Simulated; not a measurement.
# Band structure of GaN

A single layer of GaN with a hexagonal cell, flat; a = 3.207 Å in the plane. The plot shows bands computed with PBE (a plane-wave cutoff of 420 eV and 9 × 9 × 1 k-points). Dots are the computed points. Zero is the top of the valence band.

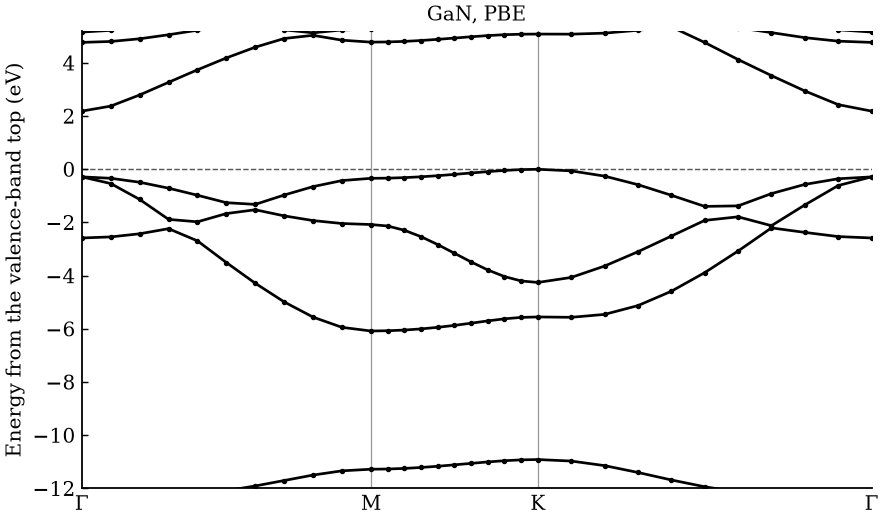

## Exercises

1. Where on the path does the valence band peak?
2. Where does the lowest empty state lie?
3. Is the gap on this path direct, and how large is it?

## Answers

1. At K.
2. At Γ.
3. Indirect, 2.19 eV; the smallest vertical gap is 2.47 eV.

PBE as a rule gives too small a gap, so the measured one is probably larger.

The run (SCF and bands, PBE, GaN, 2 atoms, k-mesh 9×9×1, cutoff 420 eV) took 2.3 s on 4 threads of Arm Neoverse V1, shared host.
